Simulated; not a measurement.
## Li on W(100): change of the work function

Wanted: Δφ(θ) for Li/W(100), starting from the hollow site.

Calculated with an electronic-structure code; plane-wave DFT, PBE, built-in PAW.

**1. Starting point**

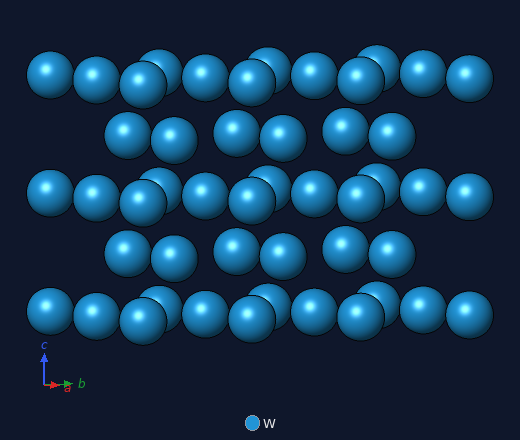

The cell as given, from the side, with the c axis up (tungsten blue). 2×3×1 cells are drawn. Some periodic images of atoms are drawn too.

The cell holds 5 atoms: 5 W. Its edges and angles: a = 3.160 Å, b = 3.160 Å, c = 24.320 Å, α = 90.0°, β = 90.0°, γ = 90.0°. Vacuum lies along c.

**2. The clean slab**

The bare slab comes first, as the zero from which every change is counted. The two lowest layers are held at bulk places and the upper ones relax. The dipole correction removes the false field that a one-sided slab makes across the periodic vacuum, so each face gets a flat vacuum level of its own.

Contents of input.yaml:

```yaml
crystal:
  lattice:
    - [3.16, 0.0, 0.0]
    - [0.0, 3.16, 0.0]
    - [0.0, 0.0, 24.32]
  atoms:
    - { symbol: W, position: [0.0, 0.0, 0.3700657895] }
    - { symbol: W, position: [0.5, 0.5, 0.4350328947] }
    - { symbol: W, position: [0.0, 0.0, 0.5] }
    - { symbol: W, position: [0.5, 0.5, 0.5649671053] }
    - { symbol: W, position: [0.0, 0.0, 0.6299342105] }
kpoints:
  mp_grid: { grid: [12, 12, 1] }
hamiltonian:
  xc: pbe
scf:
  occupations: { method: fermi_dirac, width: 0.1 }
  convergence: { dr2_threshold: 1.0e-08 }
efield:
  axis: 3
  dipole_correction: true
  ramp_position: 0.97
  ramp_width: 0.06
relax:
  f_tol: 0.02
  max_steps: 60
  constraints: [{ sites: [0, 1] }]
output:
  write_potential: true
  write_density: true
  volumetric_format: npy
```

The run is started by

```
dft run input.yaml --threads 4 --pin off --max-ram 16384MiB --backend cpu --events-out ev --progress --plain --runs-dir out
```

Numbers of over 12 decimals in the logs are rounded to 6 here.

The log of the run:

```text
Engine: dft, aarch64-unknown-linux-gnu
Pseudopotentials: kind: paw
Pseudopotential: W, paw, valence charge 14, recommended cutoff 420 eV (normal), W.paw
Functional definition: PBE
  parameter kappa = 0.804
  parameter beta = 0.066725
  exchange = pbe_x(kappa = kappa, mu = beta*pi^2/3)
  correlation = pbe_c(beta = beta)
Crystal: 5 atoms, lattice volume = 242.850 Å³
Basis set: ecut = 420 eV, 4785 PW (Γ), exchange–correlation on 48×48×360 points (8 copies of the dense FFT grid, shifted against one another)
Bands: 42, of which v1, the nominal top of the filled ones, is band 35 counted from 1 (34 counted from 0)
Symmetry: 8 space group operations
k-points: 28 of 144
Non-local potential: W, projectors of the file, l = 0: 3, l = 1: 2, l = 2: 2, l = 3: 1
PAW form: soft (Blöchl's): semilocal exchange-correlation on the pseudo side does not see the compensation charge
PAW one-centre angular grid: W, 590 points (default); XC on 64 Gauss nodes
Initial density: superposition of atomic densities (neutral atoms: chi_scale 0, normalization atom), corrected by the library's trained network
Initial wavefunctions: pseudopotential atomic-orbital guess
Functional: x = pbe(κ = 0.804, μ = 0.219515), c = pbe(β = 0.066725)
SCF iter   1: F=—  HF=-51918.951096 eV  |F-HF|=—  |Δ(HF+E_count)|=         —  Δρ=5.95e-3  dr2=2.55e-1  ethr=1.77e-3  p=0.000 e·Å  D=6.81e-15 V/Å  ΔV_dip=-0.00 eV  dr2_dipole=1.36e-7  V_vac-E_F(+/−)=4.35/4.35 eV  ⟨swp⟩=8.6  Hψ=5700  notcnv=0
efield: sawtooth ramp at fractional position 0.9700 (set: `efield.ramp_position`, or a place that a band, a saddle search or an elastic batch's reference lends), width 0.0600; the density the first Hamiltonian is built on has a dipole p = 0.000 e·Å; the dipole correction subtracts the counter field D = 6.81e-15 V/Å, which shifts the + side's vacuum level by -0.00 eV against the − side's; the planar-averaged density in the ramp window peaks in size at 1.3e-5 e/Å³
preconditioner: auto → LDOS  [metal: Δε(μ)=0.012 eV  Ē_g=4.218 eV  σ=0.100 eV  W_gap=0.03  n_scr=44 (ndim 8)  ℏωp=13.1 eV  f_vac=0.578  D(μ)=6.08/eV (n_scr^D=36)  β→1.0]
SCF iter   2: F=—  HF=-51918.934199 eV  |F-HF|=—  |Δ(HF+E_count)|=   1.69e-2  Δρ=4.40e-3  dr2=1.09e-1  ethr=3.64e-4  p=0.000 e·Å  D=4.17e-6 V/Å  ΔV_dip=-0.00 eV  dr2_dipole=3.08e-7  V_vac-E_F(+/−)=4.26/4.26 eV  ⟨swp⟩=2.3  Hψ=2028  notcnv=0
SCF iter   3: F=—  HF=-51918.923002 eV  |F-HF|=—  |Δ(HF+E_count)|=   1.12e-2  Δρ=1.09e-3  dr2=7.42e-3  ethr=1.56e-4  p=0.000 e·Å  D=2.29e-6 V/Å  ΔV_dip=-0.00 eV  dr2_dipole=1.82e-8  V_vac-E_F(+/−)=4.26/4.26 eV  ⟨swp⟩=2.0  Hψ=1782  notcnv=0
SCF iter   4: F=—  HF=-51918.923165 eV  |F-HF|=—  |Δ(HF+E_count)|=   1.63e-4  Δρ=3.17e-4  dr2=3.30e-4  ethr=1.06e-5  p=0.000 e·Å  D=1.72e-6 V/Å  ΔV_dip=-0.00 eV  dr2_dipole=1.10e-9  V_vac-E_F(+/−)=4.24/4.24 eV  ⟨swp⟩=2.3  Hψ=1596  notcnv=0
SCF iter   5: F=—  HF=-51918.923261 eV  |F-HF|=—  |Δ(HF+E_count)|=   9.64e-5  Δρ=1.24e-4  dr2=3.15e-5  ethr=4.72e-7  p=0.000 e·Å  D=1.00e-6 V/Å  ΔV_dip=-0.00 eV  dr2_dipole=1.38e-10  V_vac-E_F(+/−)=4.23/4.23 eV  ⟨swp⟩=3.1  Hψ=2006  notcnv=0
SCF iter   6: F=—  HF=-51918.923293 eV  |F-HF|=—  |Δ(HF+E_count)|=   3.16e-5  Δρ=4.17e-5  dr2=4.78e-6  ethr=4.50e-8  p=0.000 e·Å  D=1.96e-7 V/Å  ΔV_dip=-0.00 eV  dr2_dipole=5.97e-16  V_vac-E_F(+/−)=4.23/4.23 eV  ⟨swp⟩=2.6  Hψ=2033  notcnv=0
SCF iter   7: F=—  HF=-51918.923579 eV  |F-HF|=—  |Δ(HF+E_count)|=   2.87e-4  Δρ=1.09e-5  dr2=2.41e-7  ethr=6.83e-9  p=0.000 e·Å  D=5.72e-8 V/Å  ΔV_dip=-0.00 eV  dr2_dipole=9.73e-12  V_vac-E_F(+/−)=4.23/4.23 eV  ⟨swp⟩=3.0  Hψ=2273  notcnv=0
SCF iter   8: F=—  HF=-51918.923580 eV  |F-HF|=—  |Δ(HF+E_count)|=   8.23e-7  Δρ=2.94e-6  dr2=3.54e-8  ethr=3.44e-10  p=-0.000 e·Å  D=-2.19e-9 V/Å  ΔV_dip=0.00 eV  dr2_dipole=1.09e-13  V_vac-E_F(+/−)=4.23/4.23 eV  ⟨swp⟩=3.1  Hψ=2343  notcnv=0
SCF iter   9: F=-51918.923580 eV  HF=-51918.923580 eV  |F-HF|=8.37e-9  |Δ(HF+E_count)|=   5.98e-8  Δρ=8.67e-7  dr2=5.35e-9  ethr=1.43e-11  p=-0.000 e·Å  D=-1.94e-8 V/Å  ΔV_dip=0.00 eV  dr2_dipole=1.47e-12  V_vac-E_F(+/−)=4.23/4.23 eV  ⟨swp⟩=11.4  Hψ=8999  notcnv=0
SCF 1 converged in 9 iterations: F = -51918.923580 eV  dr2 = 5.35e-9
  greatest PAW one-centre occupation: 1.000 electrons in one spin orbital (limit 2), on the W atom at site 0 (counted from 0), in its partial waves of l = 0
relax step   1: F+E_penalty+E_count = -51918.92358024 eV  Δ(F+E_penalty+E_count) = +0.000e0 eV  max|allowed force component| = 1.592e0 eV/Å  Δτ_max = 0.0000 Å  (9 SCF iters, accepted)
Initial density: handed on by an earlier stage of this run
Initial wavefunctions: those handed on with the density
SCF iter   1: F=—  HF=-51918.860680 eV  |F-HF|=—  |Δ(HF+E_count)|=         —  Δρ=1.54e-2  dr2=6.16e0  ethr=3.10e-3  p=-0.000 e·Å  D=-1.58e-7 V/Å  ΔV_dip=0.00 eV  dr2_dipole=1.87e0  V_vac-E_F(+/−)=4.30/4.30 eV  ⟨swp⟩=6.5  Hψ=3751  notcnv=0
efield: sawtooth ramp at fractional position 0.9700 (set: `efield.ramp_position`, or a place that a band, a saddle search or an elastic batch's reference lends), width 0.0600; the density the first Hamiltonian is built on has a dipole p = -0.000 e·Å; the dipole correction subtracts the counter field D = -1.58e-7 V/Å, which shifts the + side's vacuum level by +0.00 eV against the − side's; the planar-averaged density in the ramp window peaks in size at 1.5e-6 e/Å³
preconditioner: auto → LDOS  [metal: Δε(μ)=0.006 eV  Ē_g=4.379 eV  σ=0.100 eV  W_gap=0.01  n_scr=44 (ndim 8)  ℏωp=13.1 eV  f_vac=0.587  D(μ)=5.24/eV (n_scr^D=14)  β→1.0]
SCF iter   2: F=—  HF=-51918.713984 eV  |F-HF|=—  |Δ(HF+E_count)|=   1.47e-1  Δρ=5.16e-3  dr2=4.47e-1  ethr=3.10e-3  p=0.010 e·Å  D=7.11e-3 V/Å  ΔV_dip=-0.17 eV  dr2_dipole=4.53e-2  V_vac-E_F(+/−)=4.02/4.20 eV  ⟨swp⟩=2.5  Hψ=1825  notcnv=0
SCF iter   3: F=—  HF=-51918.691290 eV  |F-HF|=—  |Δ(HF+E_count)|=   2.27e-2  Δρ=2.17e-3  dr2=7.74e-2  ethr=6.38e-4  p=0.001 e·Å  D=9.34e-4 V/Å  ΔV_dip=-0.02 eV  dr2_dipole=4.37e-3  V_vac-E_F(+/−)=4.21/4.23 eV  ⟨swp⟩=2.5  Hψ=1825  notcnv=0
SCF iter   4: F=—  HF=-51918.684666 eV  |F-HF|=—  |Δ(HF+E_count)|=   6.62e-3  Δρ=4.62e-4  dr2=2.96e-3  ethr=1.11e-4  p=0.004 e·Å  D=2.87e-3 V/Å  ΔV_dip=-0.07 eV  dr2_dipole=7.96e-4  V_vac-E_F(+/−)=4.16/4.23 eV  ⟨swp⟩=2.2  Hψ=1741  notcnv=0
SCF iter   5: F=—  HF=-51918.684365 eV  |F-HF|=—  |Δ(HF+E_count)|=   3.01e-4  Δρ=1.49e-4  dr2=1.60e-4  ethr=4.23e-6  p=0.004 e·Å  D=3.15e-3 V/Å  ΔV_dip=-0.08 eV  dr2_dipole=3.00e-6  V_vac-E_F(+/−)=4.15/4.23 eV  ⟨swp⟩=2.4  Hψ=1933  notcnv=0
[...]
SCF iter   6: F=—  HF=-51919.034438 eV  |F-HF|=—  |Δ(HF+E_count)|=   2.45e-6  Δρ=3.86e-5  dr2=9.60e-6  ethr=8.13e-8  p=0.007 e·Å  D=5.01e-3 V/Å  ΔV_dip=-0.12 eV  dr2_dipole=2.38e-6  V_vac-E_F(+/−)=4.13/4.25 eV  ⟨swp⟩=2.0  Hψ=1754  notcnv=0
SCF iter   7: F=—  HF=-51919.034732 eV  |F-HF|=—  |Δ(HF+E_count)|=   2.94e-4  Δρ=1.68e-5  dr2=1.14e-6  ethr=1.37e-8  p=0.006 e·Å  D=4.83e-3 V/Å  ΔV_dip=-0.12 eV  dr2_dipole=2.79e-7  V_vac-E_F(+/−)=4.13/4.25 eV  ⟨swp⟩=2.3  Hψ=1674  notcnv=0
SCF iter   8: F=—  HF=-51919.034732 eV  |F-HF|=—  |Δ(HF+E_count)|=   3.20e-7  Δρ=6.21e-6  dr2=1.03e-7  ethr=1.62e-9  p=0.006 e·Å  D=4.79e-3 V/Å  ΔV_dip=-0.12 eV  dr2_dipole=1.66e-10  V_vac-E_F(+/−)=4.13/4.25 eV  ⟨swp⟩=2.5  Hψ=1992  notcnv=0
SCF iter   9: F=—  HF=-51919.034733 eV  |F-HF|=—  |Δ(HF+E_count)|=   1.32e-7  Δρ=2.55e-6  dr2=3.68e-8  ethr=1.43e-11  p=0.006 e·Å  D=4.77e-3 V/Å  ΔV_dip=-0.12 eV  dr2_dipole=6.24e-10  V_vac-E_F(+/−)=4.13/4.25 eV  ⟨swp⟩=12.2  Hψ=9836  notcnv=0
SCF iter  10: F=-51919.034733 eV  HF=-51919.034733 eV  |F-HF|=8.15e-9  |Δ(HF+E_count)|=   8.21e-9  Δρ=7.82e-7  dr2=2.91e-9  ethr=1.43e-11  p=0.006 e·Å  D=4.77e-3 V/Å  ΔV_dip=-0.12 eV  dr2_dipole=2.47e-11  V_vac-E_F(+/−)=4.13/4.25 eV  ⟨swp⟩=9.2  Hψ=8766  notcnv=0
SCF 3 converged in 10 iterations: F = -51919.034733 eV  dr2 = 2.91e-9
relax step   3: F+E_penalty+E_count = -51919.03473260 eV  Δ(F+E_penalty+E_count) = -1.112e-1 eV  max|allowed force component| = 2.016e-1 eV/Å  Δτ_max = 0.0990 Å  (10 SCF iters, accepted)
SCF iter   1: F=—  HF=-51919.036582 eV  |F-HF|=—  |Δ(HF+E_count)|=         —  Δρ=7.31e-4  dr2=7.74e-3  ethr=3.62e-4  p=0.006 e·Å  D=4.77e-3 V/Å  ΔV_dip=-0.12 eV  dr2_dipole=1.41e-3  V_vac-E_F(+/−)=4.13/4.25 eV  ⟨swp⟩=1.9  Hψ=1723  notcnv=0
efield: sawtooth ramp at fractional position 0.9700 (set: `efield.ramp_position`, or a place that a band, a saddle search or an elastic batch's reference lends), width 0.0600; the density the first Hamiltonian is built on has a dipole p = 0.006 e·Å; the dipole correction subtracts the counter field D = 4.77e-3 V/Å, which shifts the + side's vacuum level by -0.12 eV against the − side's; the planar-averaged density in the ramp window peaks in size at 2.1e-6 e/Å³
preconditioner: auto → LDOS  [metal: Δε(μ)=0.017 eV  Ē_g=4.256 eV  σ=0.100 eV  W_gap=0.04  n_scr=44 (ndim 8)  ℏωp=13.1 eV  f_vac=0.581  D(μ)=6.09/eV (n_scr^D=36)  β→1.0]
SCF iter   2: F=—  HF=-51919.036463 eV  |F-HF|=—  |Δ(HF+E_count)|=   1.19e-4  Δρ=4.41e-4  dr2=2.28e-3  ethr=1.11e-5  p=0.006 e·Å  D=4.44e-3 V/Å  ΔV_dip=-0.11 eV  dr2_dipole=2.62e-5  V_vac-E_F(+/−)=4.14/4.25 eV  ⟨swp⟩=2.0  Hψ=1771  notcnv=0
SCF iter   3: F=—  HF=-51919.036284 eV  |F-HF|=—  |Δ(HF+E_count)|=   1.79e-4  Δρ=1.27e-4  dr2=1.73e-4  ethr=3.26e-6  p=0.006 e·Å  D=4.65e-3 V/Å  ΔV_dip=-0.11 eV  dr2_dipole=2.42e-8  V_vac-E_F(+/−)=4.14/4.25 eV  ⟨swp⟩=2.1  Hψ=1634  notcnv=0
SCF iter   4: F=—  HF=-51919.036259 eV  |F-HF|=—  |Δ(HF+E_count)|=   2.49e-5  Δρ=2.81e-5  dr2=2.75e-6  ethr=2.47e-7  p=0.006 e·Å  D=4.59e-3 V/Å  ΔV_dip=-0.11 eV  dr2_dipole=2.07e-8  V_vac-E_F(+/−)=4.14/4.25 eV  ⟨swp⟩=3.1  Hψ=1945  notcnv=0
SCF iter   5: F=—  HF=-51919.036537 eV  |F-HF|=—  |Δ(HF+E_count)|=   2.78e-4  Δρ=1.20e-5  dr2=5.50e-7  ethr=3.93e-9  p=0.006 e·Å  D=4.56e-3 V/Å  ΔV_dip=-0.11 eV  dr2_dipole=7.15e-9  V_vac-E_F(+/−)=4.14/4.25 eV  ⟨swp⟩=2.9  Hψ=2276  notcnv=0
SCF iter   6: F=—  HF=-51919.036538 eV  |F-HF|=—  |Δ(HF+E_count)|=   4.48e-7  Δρ=5.04e-6  dr2=1.34e-7  ethr=7.85e-10  p=0.006 e·Å  D=4.56e-3 V/Å  ΔV_dip=-0.11 eV  dr2_dipole=2.24e-9  V_vac-E_F(+/−)=4.14/4.25 eV  ⟨swp⟩=2.3  Hψ=1805  notcnv=0
SCF iter   7: F=—  HF=-51919.036538 eV  |F-HF|=—  |Δ(HF+E_count)|=   1.56e-7  Δρ=1.69e-6  dr2=1.86e-8  ethr=1.91e-10  p=0.006 e·Å  D=4.56e-3 V/Å  ΔV_dip=-0.11 eV  dr2_dipole=2.72e-10  V_vac-E_F(+/−)=4.14/4.25 eV  ⟨swp⟩=2.4  Hψ=1669  notcnv=0
SCF iter   8: F=-51919.036538 eV  HF=-51919.036538 eV  |F-HF|=9.17e-10  |Δ(HF+E_count)|=   2.06e-8  Δρ=2.85e-7  dr2=4.76e-10  ethr=1.43e-11  p=0.006 e·Å  D=4.56e-3 V/Å  ΔV_dip=-0.11 eV  dr2_dipole=4.89e-11  V_vac-E_F(+/−)=4.14/4.25 eV  ⟨swp⟩=11.2  Hψ=8810  notcnv=0
SCF 4 converged in 8 iterations: F = -51919.036538 eV  dr2 = 4.76e-10
relax step   4: F+E_penalty+E_count = -51919.03653794 eV  Δ(F+E_penalty+E_count) = -1.805e-3 eV  max|allowed force component| = 1.013e-2 eV/Å  Δτ_max = 0.0132 Å  (8 SCF iters, accepted)
NSCF: frozen V_eff on 28 k-points
the band table was solved once a step of the walk had ended and its energy, with any forces and stress, was formed, with the checks that follow a solve (5706 applications of the Hamiltonian). They found nothing against the state; the energy, forces and stress were not computed again (output.eigenvalues in the input reference)
WARN: The output density's exchange-correlation potential varies sharply where the density is thin. Do not read a vacuum level from v_tot or v_xc, or from such a field of the output density. On a cell that repeats whose density bears no net charge and no dipole along the vacuum's axis use v_es (v_loc + v_h of the components); under efield.dipole_correction with no amplitude use v_es + v_field, which holds any externa [...]
SCF converged after 8 iterations
Free energy (F): -51919.036538 eV
Harris-Foulkes:  -51919.036538 eV  (|F-HF|=9.17e-10)
Internal energy: -51918.841452 eV  (E = F + TS)
E sigma→0 (E₀):  -51918.938995 eV
Entropy (-TS):   -0.195086 eV (-39.017 meV/atom)
Fermi energy:    4.625999 eV
Dipole field:    D = 0.004553 V/Å  (p = 0.006111 e·Å, saw-weighted, corrected)
Work function:   Φ+ = 4.1402 eV   Φ− = 4.2509 eV
Levels:          The Fermi level and band energies are counted from a zero that moves with the ramp; work functions are not
--- Per-component energies (eV) ---
  E_band       = -1645.874117
  E_kinetic    = 2239.392053
  E_local      = -86026.431704  (includes V_loc(G=0)·N_el)
  E_nonlocal   = 8.030762
  E_hartree    = 41971.393780
  E_xc         = -1327.462600
  E_vxc        = -1184.410986  (∫ρ·V_xc dr)
  E_paw        = -42812.968297  (= ΣΔE_a)
  E_vpaw       = -625.239658  (= ΣTr[D̂ρ^β])
  E_aug_tail   = -0.000292  (compensation charges beyond the density's cutoff)
  E_efield     = 0.000014  (sawtooth field / dipole correction)
  E_vefield    = 0.001484  (∫n·V_field dr)
  E_ewald      = 34029.204834
  E_smearing   = -0.195086  (= −TS)
  E_closure    = -0.000000  (closes the sum)
  Σ components = -51919.036538   (vs F -51919.036538, Δ=0.00e0)
--- Forces (eV/Å), atoms counted from 1 ---
  atom   1  W      0.00000000    -0.00000000     1.17619827
  atom   2  W     -0.00000000     0.00000000    -1.16365842
  atom   3  W      0.00000000     0.00000000     0.00643896
  atom   4  W     -0.00000000     0.00000000    -0.00883341
  atom   5  W     -0.00000000     0.00000000    -0.01013391
  max |Σ_I F_I| component: 1.15e-5 eV/Å
--- Band table (eV; the first three rows and the last of 28) ---
  k-point 0: bands = [... 31 lower, 3.9668, 3.9668, 4.2629, 4.3964, 4.5526, 4.7209, 4.7256, 4.7256, ... 3 higher]
  k-point 1: bands = [... 31 lower, 3.9951, 4.0760, 4.0848, 4.3099, 4.4402, 4.6657, 5.2346, 5.2855, ... 3 higher]
  k-point 2: bands = [... 31 lower, 3.8308, 3.8974, 3.9275, 4.0569, 4.7980, 5.0730, 5.4757, 5.6383, ... 3 higher]
  k-point 27: bands = [... 31 lower, 3.6812, 3.6812, 6.3929, 6.3929, 6.4506, 6.5904, 7.0051, 7.0051, ... 3 higher]
--- Relaxed structure (4 steps of the walk, 3 accepted, 0 SCFs on fresh bases) ---
  F+E_penalty+E_count = -51919.03653794 eV   max|allowed force component| = 1.013e-2 eV/Å
  atoms:
    - { symbol: W, position: [0.0, 0.0, 0.3700657895] }
    - { symbol: W, position: [0.500000, 0.500000, 0.435033] }
    - { symbol: W, position: [0, 0, 0.499966] }
    - { symbol: W, position: [0.500000, 0.500000, 0.567590] }
    - { symbol: W, position: [-5.274927382685451e-18, 0, 0.626407] }
```

Elapsed: 34 s, on 4 threads of Arm Neoverse V1, shared host; peak memory 0.62 GiB; 2.1 min of CPU time.

The steps of the relaxation:

```tsv
step	energy less that of the first step (eV)	largest force component (eV/Å)
1	0.0000	1.5923
2	0.2389	2.9711
3	-0.1112	0.2016
4	-0.1130	0.0101
```

Relaxation step 2 was tried and not accepted.

The run keeps the 8 symmetry operations that it works with, so distortions that break them were not tested.

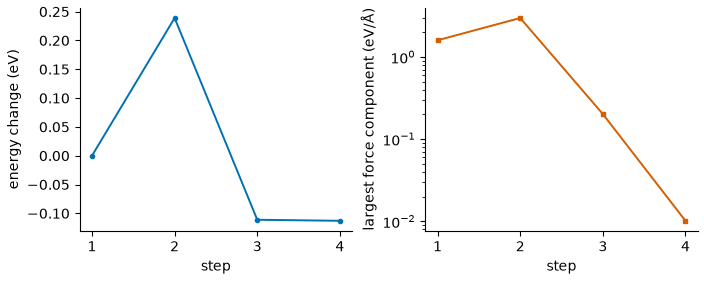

Energy and largest force along the relaxation.

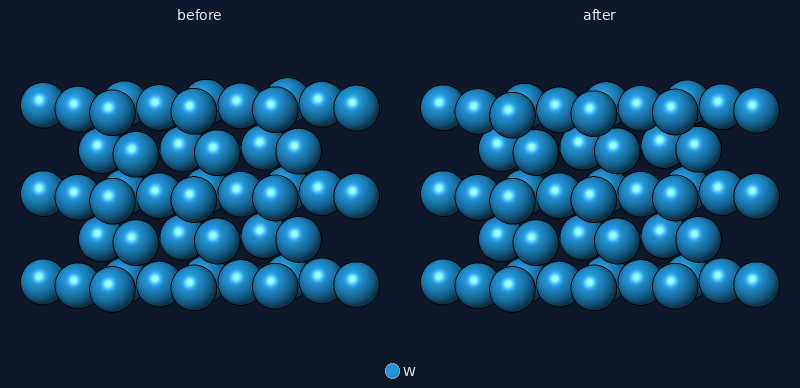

Before and after, at one scale.

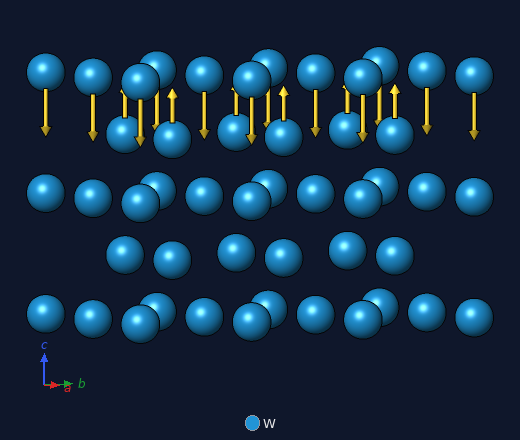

Displacements in the relaxation, exaggerated; the longest in the cell stands for 0.09 Å. 2×3×1 cells are drawn. Some periodic images of atoms are drawn too.

The atoms that moved most (Å):

```tsv
atom	dx	dy	dz	length
W5	0.000	0.000	-0.086	0.086
W4	0.000	0.000	0.064	0.064
```

Final coordinates:

```xyz
5
Lattice="3.1600 0.0000 0.0000 0.0000 3.1600 0.0000 0.0000 0.0000 24.3200" Properties=species:S:1:pos:R:3
W     0.0000    0.0000    9.0000
W     1.5800    1.5800   10.5800
W     0.0000    0.0000   12.1592
W     1.5800    1.5800   13.8038
W     0.0000    0.0000   15.2342
```

Numbers from this step:

```
energy at zero smearing        : -51918.9390 eV
work function, upper face      : 4.140 eV
work function, lower face      : 4.251 eV
dipole along the normal        : 0.006111 e·Å
step between the vacuum levels : -0.1107 eV
```

Running mean over 1.58 Å of the planar mean; the ramp of the sawtooth is left out. Table of electron's electrostatic potential energy less the Fermi level by z:

```tsv
z (Å)	electron's electrostatic potential energy less the Fermi level (eV)
3	4.25
4	4.25
5	4.24
6	4.16
7	3.41
8	-2.58
9	-11.3
10	-12.4
11	-12.6
12	-12.6
13	-12.0
14	-13.4
15	-13.0
16	-5.21
17	2.77
18	3.99
19	4.12
20	4.14
21	4.14
```

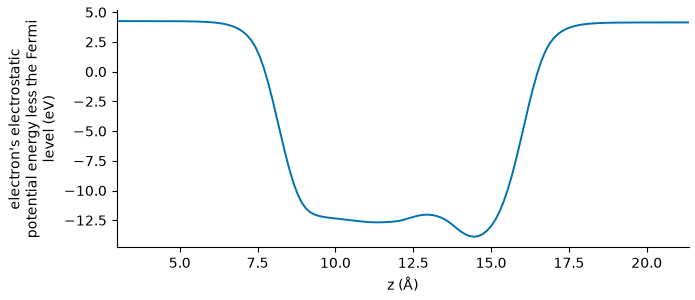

Electron's electrostatic potential energy less the Fermi level, plotted against z.

The relaxation took 4 steps and lowered the energy by 0.11 eV; the largest force on the free atoms ends at 0.010 eV/Å.

The work function of the upper face is 4.14 eV.

(Continued in part 2 of 4.)

[Logs are printed without paths, hosts, clocks, repeated set-up lines and the standing remarks that a program may print on its own settings, such as how far it seeks lower states.]

[Hosts, paths, dates, database ids (printed as entryN), source tags and the programs' standing remarks are cut or masked in the printed files.]

[Maps of the electrostatic potential energy from the program leave out the sawtooth potential of an applied field or a dipole correction, so their vacuum need not be flat; planar profiles and work functions include it.]
